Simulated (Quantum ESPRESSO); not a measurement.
# CdS, zinc blende or diamond type, strained in the (001) plane, stepped through biaxial strain in the plane, part 4 of 6

Aim: how the results for CdS, zinc blende or diamond type, strained in the (001) plane change with biaxial strain in the plane.

Quantum ESPRESSO 7.5; plane-wave DFT, PBE, GBRV ultrasoft pseudopotentials.

So far. Step 2 (Variable-cell relaxation of the reference):  The last row is no step: it is a fresh SCF in the final cell with a new plane-wave basis, +2 meV from the row before. Step 3 (Relaxing cell and ions, -4 %):  The last row is no step: it is a fresh SCF in the final cell with a new plane-wave basis, -9 meV from the row before.

**6. Relaxing cell and ions, -3 %**

The input, m1.relax.in:

```
&control
  prefix = 'm1.relax'
  outdir = './out'
  pseudo_dir = './pseudo'
  nstep = 40
  forc_conv_thr = 0.001
  calculation = 'vc-relax'
/
&system
  ibrav = 0
  nat = 4
  ntyp = 2
  ecutwfc = 50
  ecutrho = 250
  occupations = 'fixed'
/
&electrons
  conv_thr = 1e-10
  mixing_beta = 0.6
  electron_maxstep = 120
/
&ions
/
&cell
  cell_dofree = 'z'
  press_conv_thr = 0.3
/
ATOMIC_SPECIES
  Cd  112.4140  cd_pbe_v1.uspp.F.UPF
  S   32.0600  s_pbe_v1.4.uspp.F.UPF
CELL_PARAMETERS angstrom
  4.06217939958000 0.00000000000000 0.00000000000000
  0.00000000000000 4.06217939958000 0.00000000000000
  0.00000000000000 0.00000000000000 5.92164832000000
ATOMIC_POSITIONS crystal
  Cd  0.000000000000 0.000000000000 0.000000000000
  S   0.500000000000 0.000000000000 0.249999996600
  Cd  0.500000000000 0.500000000000 0.500000000000
  S   0.000000000000 0.500000000000 0.750000003400
K_POINTS automatic
  6 6 6 0 0 0
```

Launch:

```
OMP_NUM_THREADS=1 mpirun -n 4 pw.x -nk 4 -in m1.relax.in > m1.relax.out
```

What it wrote:

```text
[banner, memory and clock lines left out]
Program PWSCF v.7.5 starts
[...]
Message from routine setup:
[...]
number of electrons       =        36.00
     number of Kohn-Sham states=           18
     kinetic-energy cutoff     =      50.0000  Ry
     charge density cutoff     =     250.0000  Ry
[...]
number of k points=    40
[...]
Dense  grid:    44057 G-vectors     FFT dimensions: (  40,  40,  60)
[...]
negative rho (up, down):  4.254E-02 0.000E+00
     Starting wfcs are   26 randomized atomic wfcs
[...]
negative rho (up, down):  4.151E-02 0.000E+00
[...]
estimated scf accuracy    <       0.22514209 Ry
[...]
negative rho (up, down):  4.257E-02 0.000E+00
[...]
estimated scf accuracy    <       0.05448790 Ry
[...]
negative rho (up, down):  4.320E-02 0.000E+00
[...]
estimated scf accuracy    <       0.00268600 Ry
[...]
negative rho (up, down):  4.323E-02 0.000E+00
[...]
estimated scf accuracy    <       0.00243182 Ry
[...]
negative rho (up, down):  4.328E-02 0.000E+00
[...]
estimated scf accuracy    <       0.00088735 Ry
[...]
negative rho (up, down):  4.334E-02 0.000E+00
[...]
estimated scf accuracy    <       0.00000128 Ry
[...]
negative rho (up, down):  4.337E-02 0.000E+00
[...]
estimated scf accuracy    <       0.00000166 Ry
[...]
negative rho (up, down):  4.338E-02 0.000E+00
[...]
estimated scf accuracy    <       0.00000141 Ry
[...]
negative rho (up, down):  4.339E-02 0.000E+00
[...]
estimated scf accuracy    <       0.00000041 Ry
[...]
negative rho (up, down):  4.339E-02 0.000E+00
[...]
estimated scf accuracy    <          2.8E-09 Ry
[...]
negative rho (up, down):  4.339E-02 0.000E+00
[...]
estimated scf accuracy    <          2.0E-09 Ry
[...]
negative rho (up, down):  4.339E-02 0.000E+00
[...]
estimated scf accuracy    <          1.6E-09 Ry
[...]
negative rho (up, down):  4.339E-02 0.000E+00
[...]
estimated scf accuracy    <          2.5E-10 Ry
[...]
negative rho (up, down):  4.339E-02 0.000E+00
[...]
highest occupied level (ev):     5.8621
!    total energy              =    -277.82851823 Ry
     estimated scf accuracy    <          2.2E-11 Ry
[...]
one-electron contribution =     -75.31048788 Ry
     hartree contribution      =      64.85849344 Ry
     xc contribution           =     -95.78629554 Ry
     ewald contribution        =    -171.59022825 Ry
     convergence has been achieved in  14 iterations
     negative rho (up, down):  4.339E-02 0.000E+00
[...]
Total force =     0.000000     Total SCF correction =     0.000000
[...]
negative rho (up, down):  4.339E-02 0.000E+00
[...]
negative rho (up, down):  4.323E-02 0.000E+00
[...]
negative rho (up, down):  4.322E-02 0.000E+00
[...]
estimated scf accuracy    <       0.00000559 Ry
[...]
negative rho (up, down):  4.322E-02 0.000E+00
[...]
estimated scf accuracy    <       0.00000063 Ry
[...]
negative rho (up, down):  4.322E-02 0.000E+00
[...]
estimated scf accuracy    <       0.00000007 Ry
[...]
negative rho (up, down):  4.322E-02 0.000E+00
[...]
estimated scf accuracy    <          5.9E-09 Ry
[...]
negative rho (up, down):  4.322E-02 0.000E+00
[...]
estimated scf accuracy    <          4.1E-10 Ry
[...]
negative rho (up, down):  4.322E-02 0.000E+00
[...]
highest occupied level (ev):     5.7904
!    total energy              =    -277.82938452 Ry
     estimated scf accuracy    <          4.3E-11 Ry
[...]
one-electron contribution =     -75.82433588 Ry
     hartree contribution      =      65.03050314 Ry
     xc contribution           =     -95.77546053 Ry
     ewald contribution        =    -171.26009124 Ry
     convergence has been achieved in   6 iterations
     negative rho (up, down):  4.322E-02 0.000E+00
[...]
Total force =     0.000000     Total SCF correction =     0.000000
[...]
negative rho (up, down):  4.322E-02 0.000E+00
[...]
WARNING: bfgs curvature condition failed, Theta= 0.927
[...]
negative rho (up, down):  4.296E-02 0.000E+00
[...]
negative rho (up, down):  4.295E-02 0.000E+00
[...]
estimated scf accuracy    <       0.00001249 Ry
[...]
negative rho (up, down):  4.294E-02 0.000E+00
[...]
estimated scf accuracy    <       0.00000139 Ry
[...]
negative rho (up, down):  4.294E-02 0.000E+00
[...]
estimated scf accuracy    <       0.00000015 Ry
[...]
negative rho (up, down):  4.294E-02 0.000E+00
[...]
estimated scf accuracy    <       0.00000001 Ry
[...]
negative rho (up, down):  4.294E-02 0.000E+00
[...]
estimated scf accuracy    <          8.6E-10 Ry
[...]
negative rho (up, down):  4.294E-02 0.000E+00
[...]
estimated scf accuracy    <          7.6E-11 Ry
[...]
negative rho (up, down):  4.294E-02 0.000E+00
[...]
estimated scf accuracy    <          4.7E-11 Ry
[...]
negative rho (up, down):  4.294E-02 0.000E+00
[...]
highest occupied level (ev):     5.6847
!    total energy              =    -277.83044572 Ry
     estimated scf accuracy    <          8.9E-13 Ry
[...]
one-electron contribution =     -76.58261293 Ry
     hartree contribution      =      65.28387044 Ry
     xc contribution           =     -95.75933646 Ry
     ewald contribution        =    -170.77236677 Ry
     convergence has been achieved in   8 iterations
     negative rho (up, down):  4.294E-02 0.000E+00
[...]
Total force =     0.000000     Total SCF correction =     0.000000
[...]
negative rho (up, down):  4.294E-02 0.000E+00
[...]
negative rho (up, down):  4.252E-02 0.000E+00
[...]
negative rho (up, down):  4.252E-02 0.000E+00
[...]
estimated scf accuracy    <       0.00002791 Ry
[...]
negative rho (up, down):  4.250E-02 0.000E+00
[...]
estimated scf accuracy    <       0.00000307 Ry
[...]
negative rho (up, down):  4.250E-02 0.000E+00
[...]
estimated scf accuracy    <       0.00000033 Ry
[...]
negative rho (up, down):  4.250E-02 0.000E+00
[...]
estimated scf accuracy    <       0.00000003 Ry
[...]
negative rho (up, down):  4.250E-02 0.000E+00
[...]
estimated scf accuracy    <          1.4E-09 Ry
[...]
negative rho (up, down):  4.250E-02 0.000E+00
[...]
estimated scf accuracy    <          1.0E-10 Ry
[...]
negative rho (up, down):  4.250E-02 0.000E+00
[...]
estimated scf accuracy    <          7.8E-11 Ry
[...]
negative rho (up, down):  4.250E-02 0.000E+00
[...]
highest occupied level (ev):     5.5300
!    total energy              =    -277.83151067 Ry
     estimated scf accuracy    <          4.2E-13 Ry
[...]
one-electron contribution =     -77.69289301 Ry
     hartree contribution      =      65.65396953 Ry
     xc contribution           =     -95.73547867 Ry
     ewald contribution        =    -170.05710851 Ry
     convergence has been achieved in   8 iterations
     negative rho (up, down):  4.250E-02 0.000E+00
[...]
Total force =     0.000000     Total SCF correction =     0.000000
[...]
negative rho (up, down):  4.250E-02 0.000E+00
[...]
negative rho (up, down):  4.195E-02 0.000E+00
[...]
negative rho (up, down):  4.194E-02 0.000E+00
[...]
estimated scf accuracy    <       0.00003979 Ry
[...]
negative rho (up, down):  4.193E-02 0.000E+00
[...]
estimated scf accuracy    <       0.00000429 Ry
[...]
negative rho (up, down):  4.192E-02 0.000E+00
[...]
estimated scf accuracy    <       0.00000048 Ry
[...]
negative rho (up, down):  4.192E-02 0.000E+00
[...]
estimated scf accuracy    <       0.00000005 Ry
[...]
negative rho (up, down):  4.192E-02 0.000E+00
[...]
estimated scf accuracy    <          1.7E-09 Ry
[...]
negative rho (up, down):  4.192E-02 0.000E+00
[...]
estimated scf accuracy    <          1.1E-10 Ry
[...]
negative rho (up, down):  4.192E-02 0.000E+00
[...]
estimated scf accuracy    <          3.5E-11 Ry
[...]
negative rho (up, down):  4.192E-02 0.000E+00
[...]
highest occupied level (ev):     5.3504
!    total energy              =    -277.83197145 Ry
     estimated scf accuracy    <          4.5E-13 Ry
[...]
one-electron contribution =     -78.98552215 Ry
     hartree contribution      =      66.08341233 Ry
     xc contribution           =     -95.70730564 Ry
     ewald contribution        =    -169.22255600 Ry
     convergence has been achieved in   8 iterations
     negative rho (up, down):  4.192E-02 0.000E+00
[...]
Total force =     0.000000     Total SCF correction =     0.000000
[...]
negative rho (up, down):  4.192E-02 0.000E+00
[...]
negative rho (up, down):  4.191E-02 0.000E+00
[...]
negative rho (up, down):  4.191E-02 0.000E+00
[...]
estimated scf accuracy    <       0.00000002 Ry
[...]
negative rho (up, down):  4.191E-02 0.000E+00
[...]
estimated scf accuracy    <          2.3E-09 Ry
[...]
negative rho (up, down):  4.191E-02 0.000E+00
[...]
estimated scf accuracy    <          2.5E-10 Ry
[...]
negative rho (up, down):  4.191E-02 0.000E+00
[...]
estimated scf accuracy    <          2.6E-11 Ry
[...]
negative rho (up, down):  4.191E-02 0.000E+00
[...]
estimated scf accuracy    <          1.2E-12 Ry
[...]
negative rho (up, down):  4.191E-02 0.000E+00
[...]
highest occupied level (ev):     5.3464
!    total energy              =    -277.83197169 Ry
     estimated scf accuracy    <          4.3E-14 Ry
[...]
one-electron contribution =     -79.01499398 Ry
     hartree contribution      =      66.09318557 Ry
     xc contribution           =     -95.70665845 Ry
     ewald contribution        =    -169.20350483 Ry
     convergence has been achieved in   6 iterations
     negative rho (up, down):  4.191E-02 0.000E+00
[...]
Total force =     0.000000     Total SCF correction =     0.000000
[...]
negative rho (up, down):  4.191E-02 0.000E+00
[...]
number of electrons       =        36.00
     number of Kohn-Sham states=           18
     kinetic-energy cutoff     =      50.0000  Ry
     charge density cutoff     =     250.0000  Ry
[...]
number of k points=    40
[...]
Dense  grid:    45987 G-vectors     FFT dimensions: (  40,  40,  60)
[...]
negative rho (up, down):  4.109E-02 0.000E+00
     Starting wfcs are   26 randomized atomic wfcs
[...]
negative rho (up, down):  4.026E-02 0.000E+00
[...]
estimated scf accuracy    <       0.23327340 Ry
[...]
negative rho (up, down):  4.131E-02 0.000E+00
[...]
estimated scf accuracy    <       0.06043676 Ry
[...]
negative rho (up, down):  4.190E-02 0.000E+00
[...]
estimated scf accuracy    <       0.00245660 Ry
[...]
negative rho (up, down):  4.189E-02 0.000E+00
[...]
estimated scf accuracy    <       0.00088902 Ry
[...]
negative rho (up, down):  4.188E-02 0.000E+00
[...]
estimated scf accuracy    <       0.00007603 Ry
[...]
negative rho (up, down):  4.189E-02 0.000E+00
[...]
estimated scf accuracy    <       0.00000078 Ry
[...]
negative rho (up, down):  4.190E-02 0.000E+00
[...]
estimated scf accuracy    <       0.00000344 Ry
[...]
negative rho (up, down):  4.190E-02 0.000E+00
[...]
estimated scf accuracy    <       0.00000107 Ry
[...]
negative rho (up, down):  4.190E-02 0.000E+00
[...]
estimated scf accuracy    <       0.00000005 Ry
[...]
negative rho (up, down):  4.190E-02 0.000E+00
[...]
estimated scf accuracy    <          1.7E-09 Ry
[...]
negative rho (up, down):  4.190E-02 0.000E+00
[...]
estimated scf accuracy    <          3.0E-09 Ry
[...]
negative rho (up, down):  4.190E-02 0.000E+00
[...]
estimated scf accuracy    <          2.5E-09 Ry
[...]
negative rho (up, down):  4.190E-02 0.000E+00
[...]
estimated scf accuracy    <          5.4E-10 Ry
[...]
negative rho (up, down):  4.190E-02 0.000E+00
[...]
estimated scf accuracy    <          2.8E-12 Ry
[...]
negative rho (up, down):  4.190E-02 0.000E+00
[...]
estimated scf accuracy    <          1.8E-12 Ry
[...]
negative rho (up, down):  4.190E-02 0.000E+00
[...]
```

Elapsed: 3.6 min, on 4 MPI ranks of Intel Xeon Platinum 8259CL at 2.50GHz (Skylake/Cascade Lake), shared host; peak memory 0.51 GiB.

Relaxation path:

| step | energy less that of the first step (eV) | largest force (eV/Å) | volume (Å³) |
| --- | --- | --- | --- |
| 1 | 0.0000 | 0.0000 | 97.71 |
| 2 | -0.0118 | 0.0000 | 98.30 |
| 3 | -0.0262 | 0.0000 | 99.17 |
| 4 | -0.0407 | 0.0000 | 100.47 |
| 5 | -0.0470 | 0.0000 | 102.04 |
| 6 | -0.0470 | 0.0000 | 102.08 |
| 7 | -0.0544 | 0.0000 | 102.08 |

| conventional cell, symmetrised | before | after | change |
| --- | --- | --- | --- |
| a (Å) | 4.062 | 4.062 | +0.0 % |
| b (Å) | 4.062 | 4.062 | +0.0 % |
| c (Å) | 5.922 | 6.186 | +4.5 % |
| volume (Å³/atom) | 24.43 | 25.52 | +4.5 % |

Final coordinates:

```xyz
4
Lattice="4.0622 0.0000 0.0000 0.0000 4.0622 0.0000 0.0000 0.0000 6.1860" Properties=species:S:1:pos:R:3 pbc="T T T"
Cd    0.0000    0.0000    0.0000
S     2.0311    0.0000    1.5465
Cd    2.0311    2.0311    3.0930
S     0.0000    2.0311    4.6395
```

 The last row is no step: it is a fresh SCF in the final cell with a new plane-wave basis, -7 meV from the row before.

Numbers from this step:

| Quantity | Value |
| --- | --- |
| free energy | -3780.1040 eV |
| valence top, on the run's zero | 5.346 eV |

**7. Self-consistent run, -3 %**

The input, m1.scf.in:

```
&control
  prefix = 'm1.scf'
  outdir = './out'
  pseudo_dir = './pseudo'
  calculation = 'scf'
  tprnfor = .true.
/
&system
  ibrav = 0
  nat = 4
  ntyp = 2
  ecutwfc = 40
  ecutrho = 200
  occupations = 'fixed'
  nbnd = 22
/
&electrons
  conv_thr = 1e-09
  mixing_beta = 0.6
  electron_maxstep = 120
/
ATOMIC_SPECIES
  Cd  112.4140  cd_pbe_v1.uspp.F.UPF
  S   32.0600  s_pbe_v1.4.uspp.F.UPF
CELL_PARAMETERS angstrom
  4.06217940000000 0.00000000000000 0.00000000000000
  0.00000000000000 4.06217940000000 0.00000000000000
  0.00000000000000 0.00000000000000 6.18600526300000
ATOMIC_POSITIONS crystal
  Cd  0.000000000000 0.000000000000 0.000000000000
  S   0.500000000000 0.000000000000 0.250000001400
  Cd  0.500000000000 0.500000000000 0.500000000000
  S   0.000000000000 0.500000000000 0.749999998600
K_POINTS automatic
  6 6 6 0 0 0
```

Launch:

```
OMP_NUM_THREADS=1 mpirun -n 4 pw.x -nk 4 -in m1.scf.in > m1.scf.out
```

What it wrote:

```text
[banner, memory and clock lines left out]
Program PWSCF v.7.5 starts
[...]
Message from routine setup:
[...]
number of electrons       =        36.00
     number of Kohn-Sham states=           22
     kinetic-energy cutoff     =      40.0000  Ry
     charge density cutoff     =     200.0000  Ry
[...]
number of k points=    40
[...]
Dense  grid:    32969 G-vectors     FFT dimensions: (  36,  36,  54)
[...]
negative rho (up, down):  4.164E-02 0.000E+00
     Starting wfcs are   26 randomized atomic wfcs
[...]
negative rho (up, down):  4.029E-02 0.000E+00
[...]
estimated scf accuracy    <       0.22203006 Ry
[...]
negative rho (up, down):  4.109E-02 0.000E+00
[...]
estimated scf accuracy    <       0.06144337 Ry
[...]
negative rho (up, down):  4.142E-02 0.000E+00
[...]
estimated scf accuracy    <       0.00169732 Ry
[...]
negative rho (up, down):  4.142E-02 0.000E+00
[...]
estimated scf accuracy    <       0.00026470 Ry
[...]
negative rho (up, down):  4.148E-02 0.000E+00
[...]
estimated scf accuracy    <       0.00002413 Ry
[...]
negative rho (up, down):  4.150E-02 0.000E+00
[...]
estimated scf accuracy    <       0.00001340 Ry
[...]
negative rho (up, down):  4.150E-02 0.000E+00
[...]
estimated scf accuracy    <       0.00000008 Ry
[...]
negative rho (up, down):  4.150E-02 0.000E+00
[...]
estimated scf accuracy    <       0.00000023 Ry
[...]
negative rho (up, down):  4.151E-02 0.000E+00
[...]
estimated scf accuracy    <       0.00000010 Ry
[...]
negative rho (up, down):  4.150E-02 0.000E+00
[...]
estimated scf accuracy    <       0.00000004 Ry
[...]
negative rho (up, down):  4.150E-02 0.000E+00
[...]
highest occupied, lowest unoccupied level (ev):     5.3465    6.3055
!    total energy              =    -277.83071064 Ry
     estimated scf accuracy    <          6.6E-10 Ry
[...]
one-electron contribution =     -79.01321578 Ry
     hartree contribution      =      66.09252810 Ry
     xc contribution           =     -95.70651815 Ry
     ewald contribution        =    -169.20350481 Ry
     convergence has been achieved in  11 iterations
     negative rho (up, down):  4.150E-02 0.000E+00
[...]
Total force =     0.000000     Total SCF correction =     0.000004
[...]
```

Wall time 27 s (4 MPI ranks); peak memory 0.41 GiB; 1.8 min of CPU time.

This step gave:

```
free energy                          : -3780.0794 eV
conduction bottom, on the run's zero : 6.306 eV
gap by band count                    : 0.9590 eV
```

**8. Complex bands with pwcond.x, -3 %**

The input, m1.cbs.in:

```
&inputcond
  outdir = './out'
  prefixl = 'm1.scf'
  band_file = 'm1.cbs'
  ikind = 0
  ewind = 4.0
  epsproj = 1e-05
  nz1 = 7
  energy0 = 3.0
  denergy = -0.1
/
3
  0.00000000 0.00000000 1.00000000
  0.50000000 0.00000000 1.00000000
  0.50000000 0.50000000 1.00000000
41
```

Launch:

```
OMP_NUM_THREADS=1 mpirun -n 4 pwcond.x -in m1.cbs.in > m1.cbs.out
```

What it wrote:

```text
[banner, memory and clock lines left out]
Program PWCOND v.7.5 starts
[citation notice left out]

[...]
./out/m1.scf.save/

[...]
negative rho (up, down):  4.150E-02 0.000E+00
     Reading collected, re-writing distributed wavefunctions

===== INPUT FILE containing the left lead =====

     GEOMETRY:

     lattice parameter (alat)  =       7.6764  a.u.
     the volume                =     688.8507 (a.u.)^3
     the cross section         =      58.9272 (a.u.)^2
     l of the unit cell        =       1.5228 (alat)
[...]
0.4076101   0.0000000   2.9000000
 Left moving states:
   k1(2pi/a)   k2(2pi/a)   E-Ef (eV)
  -0.4076083   0.0000000   2.9000000
[... further energies and points left out ...]
---  E-Ef =   -0.9000000  k =    0.5000000   0.5000000
---  ie =         40  ik =          3
 Nchannels of the left tip =            0
 Right moving states:
   k1(2pi/a)   k2(2pi/a)   E-Ef (eV)
 Left moving states:
   k1(2pi/a)   k2(2pi/a)   E-Ef (eV)

---  E-Ef =   -1.0000000  k =    0.5000000   0.5000000
---  ie =         41  ik =          3
 Nchannels of the left tip =            0
 Right moving states:
   k1(2pi/a)   k2(2pi/a)   E-Ef (eV)
 Left moving states:
   k1(2pi/a)   k2(2pi/a)   E-Ef (eV)

[...]
```

The job ended after 8.4 min (4 MPI ranks; peak memory 0.37 GiB).

K across = (0, 0) in the cell's reciprocal vectors; values within 0.0025 1/Å of each other count once, columns are sorted by size at each energy, a dash where no further value was kept. Table of Im kz of the slowest decaying states by energy, zero at the highest filled level of the SCF mesh:

| energy (eV) | decay 1 (Å⁻¹) | decay 2 (Å⁻¹) | decay 3 (Å⁻¹) |
| --- | --- | --- | --- |
| -1.00 | 1.14 | 1.49 | 1.72 |
| -0.80 | 1.13 | 1.47 | 1.72 |
| -0.50 | 1.11 | 1.46 | 1.73 |
| -0.30 | 1.10 | 1.45 | 1.72 |
| -0.10 | 0.067 | 1.08 | 1.44 |
| 0.00 | 0.009 | 0.082 | 1.08 |
| 0.20 | 0.097 | 0.194 | 1.06 |
| 0.40 | 0.1 | 0.266 | 1.05 |
| 0.60 | 0.091 | 0.316 | 1.03 |
| 0.90 | 0.043 | 0.37 | 0.995 |
| 1.10 | 0.397 | 0.971 | 1.36 |
| 1.40 | 0.429 | 0.931 | 1.34 |
| 1.60 | 0.445 | 0.901 | 1.33 |
| 1.80 | 0.459 | 0.87 | 1.32 |
| 2.10 | 0.474 | 0.75 | 0.89 |
| 2.30 | 0.481 | 0.691 | 0.876 |
| 2.50 | 0.486 | 0.635 | 0.856 |
| 2.80 | 0.49 | 0.551 | 0.816 |
| 3.00 | 0.491 | 0.785 | 1.24 |

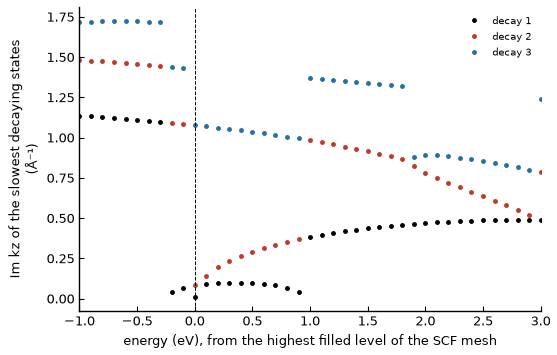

Im kz of the slowest decaying states against energy.

[end of part 4 of 6]

[Logs are printed without paths, hosts, clocks, repeated set-up lines and the standing remarks that a program may print on its own settings, such as how far it seeks lower states.]

[Hosts, paths, dates, database ids (printed as entryN), source tags and the programs' standing remarks are cut or masked in the printed files.]

[Maps of the electrostatic potential energy from the unnamed code leave out the sawtooth potential of an applied field or a dipole correction, so their vacuum need not be flat; planar profiles and work functions include it.]
